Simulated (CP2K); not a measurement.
Consider 2-formylpyridine at its PBE geometry (Å).

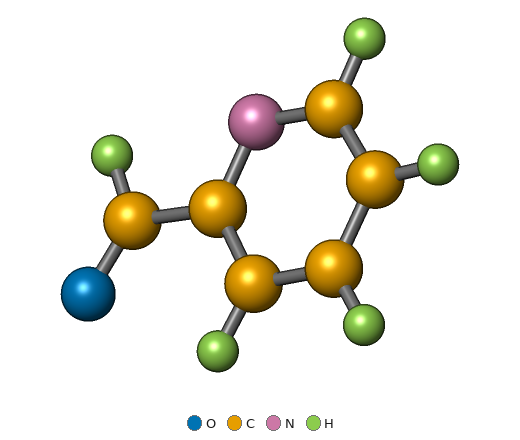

The molecule (oxygen blue, carbon orange, nitrogen pink, hydrogen green).

```xyz
13

O     3.0439    0.3803   -0.9009
C     2.2751   -0.4868   -0.5029
C     0.8421   -0.2469   -0.1628
C     0.2722    1.0268   -0.2915
C    -1.0742    1.1874    0.0276
C    -1.7948    0.0709    0.4595
C    -1.1351   -1.1605    0.5601
N     0.1604   -1.3337    0.2607
H     2.5952   -1.5463   -0.3654
H     0.8951    1.8514   -0.6374
H    -1.5556    2.1612   -0.0586
H    -2.8509    0.1467    0.7167
H    -1.6735   -2.0505    0.8949
```

Method: CP2K XAS_TDP, all-electron GAPW, PBEh(45%), aug-cc-pVDZ, TDA, no relativity.

Question: Where do the C K-edge lines lie, and how strong are they?

Leading lines: C2 281.29 eV, C3 281.45 eV, C4 280.91 eV, C5 281.17 eV, C6 281.03 eV and C7 281.75 eV. The leading line of an atom is its first one with 35 % of the strongest within 2.5 eV of its lowest line over the strength cut. 

The first six lines of each atom computed with a strength over 0.0015:

| atom | energy (eV) | states | strength, one atom |
| --- | --- | --- | --- |
| C2 (bonded to C, O and H) | 281.29 | 1 | 0.0609 |
|  | 285.86 | 1 | 0.0029 |
|  | 286.47 | 1 | 0.0083 |
|  | 286.98 | 1 | 0.0143 |
|  | 287.55 | 1 | 0.0021 |
|  | 288.29 | 1 | 0.0029 |
| C3 (bonded to 2 C and N) | 281.45 | 1 | 0.0383 |
|  | 284.82 | 1 | 0.0215 |
|  | 287.28 | 1 | 0.0017 |
|  | 288.20 | 1 | 0.0068 |
|  | 288.22 | 1 | 0.0049 |
|  | 288.45 | 1 | 0.0022 |
| C4 (bonded to 2 C and H) | 280.91 | 1 | 0.0496 |
|  | 282.56 | 1 | 0.0020 |
|  | 284.96 | 1 | 0.0077 |
|  | 285.81 | 1 | 0.0049 |
|  | 286.44 | 1 | 0.0034 |
|  | 286.49 | 1 | 0.0037 |
| C5 (bonded to 2 C and H) | 281.17 | 1 | 0.0537 |
|  | 284.83 | 1 | 0.0123 |
|  | 285.96 | 1 | 0.0032 |
|  | 286.02 | 1 | 0.0020 |
|  | 286.22 | 1 | 0.0017 |
|  | 286.57 | 1 | 0.0039 |
| C6 (bonded to 2 C and H) | 281.03 | 1 | 0.0485 |
|  | 284.62 | 1 | 0.0126 |
|  | 285.46 | 1 | 0.0091 |
|  | 286.00 | 1 | 0.0029 |
|  | 286.89 | 1 | 0.0015 |
|  | 287.40 | 1 | 0.0041 |
| C7 (bonded to C, N and H) | 281.75 | 1 | 0.0558 |
|  | 285.41 | 1 | 0.0119 |
|  | 286.22 | 1 | 0.0040 |
|  | 286.43 | 1 | 0.0034 |
|  | 287.04 | 1 | 0.0040 |
|  | 287.12 | 1 | 0.0019 |

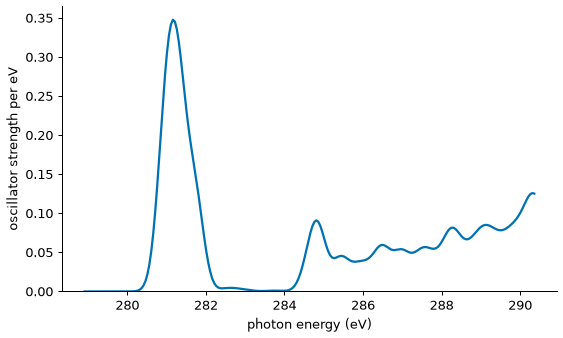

All atoms added, broadened by 0.5 eV.

Lines are vertical, at one geometry, with no vibrational structure. Without a correction of the core level, line positions, and the gaps between valence and Rydberg lines, follow the share of exact exchange. At this level such K lines come out 3 to 6 eV under measured ones. These values hold no scalar relativity, about 0.1 eV for C 1s. Rydberg lines, and the discretised continuum above threshold, depend on the basis and the box.

Measured cost: 2.7 min on 2 threads of Arm Neoverse V1, shared host (CP2K, core-level spectrum, PBEh(45%), all-electron, C6H5NO, 13 atoms, basis aug-cc-pVDZ).

[Banner, clock and machine lines of the logs are left out without a mark of their own.]

[Logs are printed without paths, hosts, clocks, repeated set-up lines and the standing remarks that a program may print on its own settings, such as how far it seeks lower states.]

[Hosts, paths, dates, database ids (printed as entryN), source tags and the programs' standing remarks are cut or masked in the printed files.]
